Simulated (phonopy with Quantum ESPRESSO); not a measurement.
# Atomic motion in the optical modes of SiTe₂

A single layer of SiTe₂ with a hexagonal cell, 3.2 Å from its lowest to its highest nuclei. Drawn is one of the zone-centre modes. The arrows give direction and relative size of each atom's displacement. Modes computed with LDA in Quantum ESPRESSO and phonopy by finite displacements in a 1 × 1 × 1 supercell.

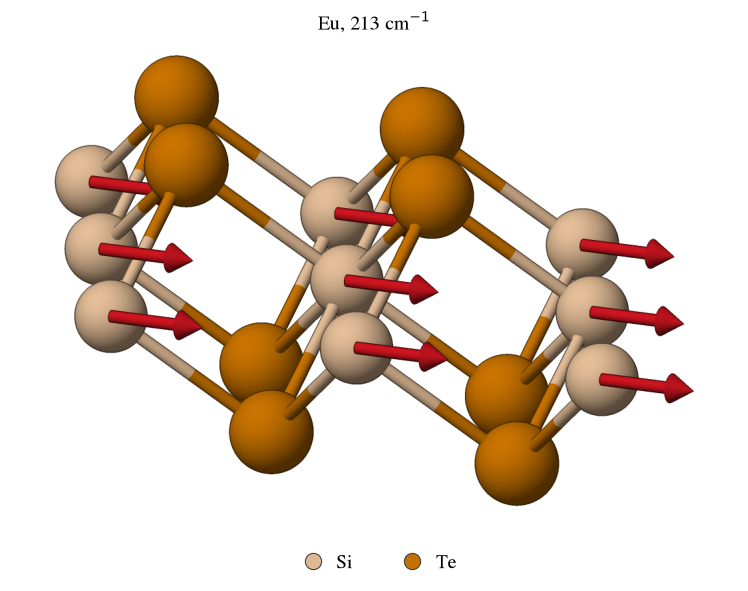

The Eu mode at 213 cm⁻¹ is twofold, so the motion can also point elsewhere; in it Si has 90 % of the kinetic energy.

Run time: 2.5 min on 4 threads of Arm Neoverse V1, shared host (Quantum ESPRESSO, forces on displaced supercells, LDA, SiTe2, 3 atoms, k-mesh 15×15×1, supercell 1×1×1).

[This study's Quantum ESPRESSO runs used version 7.5.]
